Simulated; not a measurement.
# Electroresistance of Zr/AlN/NbC, part 2 of 8

Both polarities of the barrier in Zr/AlN/NbC, relaxed and compared. The lower electrode is Zr hcp(0001), the upper one NbC rock salt(111); the barrier is AlN wurtzite(0001) (whole bilayers). In the first transport cell, after relaxation, the nearest pair of electrode and barrier is Zr–N at 2.50 Å, at a slant, at the lower face and C–N at 2.42 Å, along the normal, at the upper one. All share a net of side 3.13 Å, which strains the lower electrode by -3.1 %, the upper one by -1.6 % and the barrier by +0.0 %, against typed lattice constants near PBE's. The first steps treat the bulk electrodes alone.

PBE DFT, plane waves, PAW files (the session's first sound run).

So far: Set-up; Layer spacing of the electrode, 2 atoms, electrode Zr hcp(0001).

## 3. The strained electrode, 6 atoms, electrode NbC rock salt(111)

System of this step: NbC. It takes space group R-3m (No. 166, trigonal). The conventional cell has a = 3.130 Å, b = 3.130 Å, c = 7.883 Å, α = 90.00°, β = 90.00°, γ = 120.00°. Nb has 6 C at 2.23 Å nearest. Nearest to C lie 6 Nb at 2.23 Å. Farther neighbours are not listed.

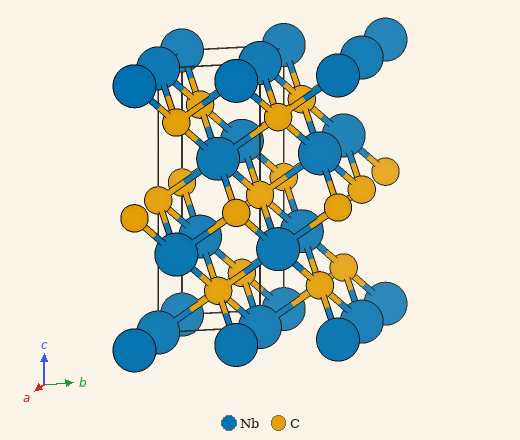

The cell of this step (niobium blue, carbon orange). Bonds to atoms that aren't drawn are left out. 2×2×1 cells are drawn. Some periodic images of atoms are drawn too.

The electrode is held to the junction's net and relaxed along the normal; its spacing is used for the ideal lead layers.

The input, input.yaml:

```yaml
crystal:
  lattice:
    - [3.13, 0.0, 0.0]
    - [-1.565, 2.7106595138, 0.0]
    - [0.0, 0.0, 7.8833566515]
  atoms:
    - { symbol: Nb, position: [0.0, 0.0, 0.0] }
    - { symbol: C, position: [0.3333333333, 0.6666666667, 0.1666666667] }
    - { symbol: Nb, position: [0.6666666667, 0.3333333333, 0.3333333333] }
    - { symbol: C, position: [0.0, 0.0, 0.5] }
    - { symbol: Nb, position: [0.3333333333, 0.6666666667, 0.6666666667] }
    - { symbol: C, position: [0.6666666667, 0.3333333333, 0.8333333333] }
kpoints:
  mp_grid: { grid: [12, 12, 4] }
scf:
  occupations: { method: fermi_dirac, width: 0.1 }
  max_iter: 150
hamiltonian:
  xc: pbe
relax:
  f_tol: 0.01
  max_steps: 40
  cell: { fix: [a, b, angles] }
```

Launch:

```bash
> dft run input.yaml --threads 4 --pin off --max-ram 12288MiB --backend cpu --events-out ev --progress --plain --runs-dir out
```

Numbers of over 12 decimals in the logs are rounded to 6 here.

Output:

```text
[...]
Crystal: 6 atoms, lattice volume = 66.885 Å³
Basis set: ecut = 420 eV, 1275 PW (Γ), exchange–correlation on 48×48×108 points (8 copies of the dense FFT grid, shifted against one another)
Bands: 32, of which v1, the nominal top of the filled ones, is band 26 counted from 1 (25 counted from 0)
Symmetry: 36 space group operations
[...]
k-points: 69 of 576
[...]
SCF iter   1: F=—  HF=-14412.938554 eV  |F-HF|=—  |Δ(HF+E_count)|=         —  Δρ=4.13e-3  dr2=1.42e-2  ethr=1.77e-3  ⟨swp⟩=5.0  Hψ=8870  notcnv=0
[...]
SCF iter   6: F=-14412.934895 eV  HF=-14412.934895 eV  |F-HF|=1.28e-9  |Δ(HF+E_count)|=   1.27e-8  Δρ=2.14e-6  dr2=3.23e-9  ethr=9.04e-11  ⟨swp⟩=1.6  Hψ=6598  notcnv=0
SCF 1 converged in 6 iterations: F = -14412.934895 eV  dr2 = 3.23e-9
[...]
relax step   1: F+E_penalty+E_count = -14412.93489455 eV  Δ(F+E_penalty+E_count) = +0.000e0 eV  max|allowed force component| = 1.782e-25 eV/Å  Δτ_max = 0.0000 Å  P = +3.695 GPa  Ω = 66.885 Å³  fix = [a, b, alpha, beta, gamma]  reactions: a +7.024, b +7.024 GPa  (6 SCF iters, dr2 threshold 1.00e-7 eV, accepted)
Crystal: 6 atoms, lattice volume = 66.191 Å³
[...]
SCF iter   5: F=-14412.936373 eV  HF=-14412.936373 eV  |F-HF|=6.33e-10  |Δ(HF+E_count)|=   1.27e-7  Δρ=5.14e-6  dr2=1.26e-8  ethr=1.18e-9  ⟨swp⟩=4.0  Hψ=6597  notcnv=0
SCF 2 converged in 5 iterations: F = -14412.936373 eV  dr2 = 1.26e-8
relax step   2: F+E_penalty+E_count = -14412.93637260 eV  Δ(F+E_penalty+E_count) = -1.478e-3 eV  max|allowed force component| = 2.235e-26 eV/Å  Δτ_max = 0.0000 Å  P = +7.048 GPa  Ω = 66.191 Å³  energy of the carried Pulay correction = +1.024e-3 eV  fix = [a, b, alpha, beta, gamma]  reactions: a +9.173, b +9.173 GPa  (5 SCF iters, dr2 threshold 6.00e-7 eV, accepted)
Crystal: 6 atoms, lattice volume = 66.528 Å³
[...]
SCF iter   4: F=-14412.938772 eV  HF=-14412.938772 eV  |F-HF|=1.02e-8  |Δ(HF+E_count)|=   6.69e-7  Δρ=1.95e-5  dr2=1.59e-7  ethr=1.18e-9  ⟨swp⟩=2.9  Hψ=8938  notcnv=0
SCF 3 converged in 4 iterations: F = -14412.938772 eV  dr2 = 1.59e-7
relax step   3: F+E_penalty+E_count = -14412.93877161 eV  Δ(F+E_penalty+E_count) = -2.399e-3 eV  max|allowed force component| = 6.899e-26 eV/Å  Δτ_max = 0.0000 Å  P = +5.397 GPa  Ω = 66.528 Å³  energy of the carried Pulay correction = +5.252e-4 eV  fix = [a, b, alpha, beta, gamma]  reactions: a +8.111, b +8.111 GPa  (4 SCF iters, dr2 threshold 6.00e-7 eV, accepted)
[...]
SCF iter   5: F=-14412.938278 eV  HF=-14412.938278 eV  |F-HF|=0.00e0  |Δ(HF+E_count)|=  1.46e-10  Δρ=9.66e-8  dr2=3.45e-12  ethr=1.00e-12  ⟨swp⟩=4.0  Hψ=6844  notcnv=0
SCF 4 converged in 5 iterations: F = -14412.938278 eV  dr2 = 3.45e-12
relax step   4: F+E_penalty+E_count = -14412.93827822 eV  Δ(F+E_penalty+E_count) = +4.934e-4 eV  max|allowed force component| = 1.158e-26 eV/Å  Δτ_max = 0.0000 Å  P = +5.388 GPa  Ω = 66.528 Å³  fix = [a, b, alpha, beta, gamma]  reactions: a +8.107, b +8.107 GPa  stress off target by 4.91e-2 GPa on what of the cell is left free  SCF on the basis re-selected at this cell (its energy is not comparable with the rows above)  (5 SCF iters)
basis re-selected at this cell: Δ(F+E_penalty+E_count) = +4.934e-4 eV, ΔP = -0.009 GPa vs the last step (what re-selecting the basis moved, of the pressure what is left beyond the Pulay correction that the steps carried, after the strain that the cell walked since its last selection, with what the two solves' SCF thresholds leave and, on support functions, any second-order correction that the steps lacked; it is no m [...]
SCF converged after 5 iterations
Free energy (F): -14412.938278 eV
[...]
Internal energy: -14412.863414 eV  (E = F + TS)
E sigma→0 (E₀):  -14412.900846 eV
Entropy (-TS):   -0.074865 eV (-12.477 meV/atom)
Fermi energy:    18.946870 eV
[...]
--- Stress (GPa, compression-positive) ---
        8.106845       0.000000      -0.000000
        0.000000       8.106845      -0.000000
       -0.000000      -0.000000      -0.049072
  P = ⅓ Tr σ = 5.3882 GPa (53.882 kbar)
--- Relaxed structure (3 steps of the walk, 3 accepted, 1 SCFs on fresh bases) ---
[...]
cell:  # Å, volume = 66.5282 Å³
    - [3.130000, 0, 0]
    - [-1.565000, 2.710660, 0]
    - [0, 0, 7.841266]
  atoms:
    - { symbol: Nb, position: [0, 0, 0] }
    - { symbol: C, position: [0.333333, 0.666667, 0.166667] }
    - { symbol: Nb, position: [0.666667, 0.333333, 0.333333] }
    - { symbol: C, position: [0, 0, 0.5] }
    - { symbol: Nb, position: [0.333333, 0.666667, 0.666667] }
    - { symbol: C, position: [0.666667, 0.333333, 0.833333] }
```

The job ended after 6.2 s (4 threads of Arm Neoverse V1, shared host; peak memory 0.44 GiB).

Relaxation path:

```
step  energy less that of the first step (eV)  largest force component (eV/Å)  pressure (GPa)  volume (Å³)
   1                                   0.0000                          0.0000            3.69        66.89
   2                                  -0.0015                          0.0000            7.05        66.19
   3                                  -0.0039                          0.0000            5.40        66.53
  4*                                  -0.0034                          0.0000            5.39        66.53
```

Relaxation steps marked * repeat the geometry before them on a plane-wave basis chosen anew for their cell, so energy and pressure can jump there.

Forces are held to the 36 operations that the run works with; a distortion that breaks them can't arise in this run.

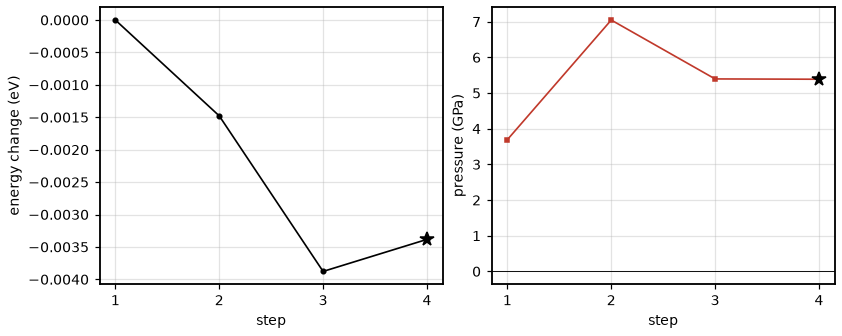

Energy and pressure along the relaxation. Stars mark steps on a basis chosen anew.

```
conventional cell, symmetrised  before  after  change
                         a (Å)   3.130  3.130  -0.0 %
                         b (Å)   3.130  3.130  -0.0 %
                         c (Å)   7.883  7.841  -0.5 %
              volume (Å³/atom)   11.15  11.09  -0.5 %
```

Final coordinates:

```xyz
6
Lattice="3.1300 0.0000 0.0000 -1.5650 2.7107 0.0000 0.0000 0.0000 7.8413" Properties=species:S:1:pos:R:3 pbc="T T T"
Nb    0.0000    0.0000    0.0000
C     0.0000    1.8071    1.3069
Nb    1.5650    0.9036    2.6138
C     0.0000    0.0000    3.9206
Nb    0.0000    1.8071    5.2275
C     1.5650    0.9036    6.5344
```

This step gave:

| Property | Result |
| --- | --- |
| free energy | -14412.9383 eV |
| Fermi energy | 18.95 eV |
| pressure | 5.388 GPa |

(Continued in part 3 of 8.)

[Logs are printed without paths, hosts, clocks, repeated set-up lines and the standing remarks that a program may print on its own settings, such as how far it seeks lower states.]

[Hosts, paths, dates, database ids (printed as entryN), source tags and the programs' standing remarks are cut or masked in the printed files.]
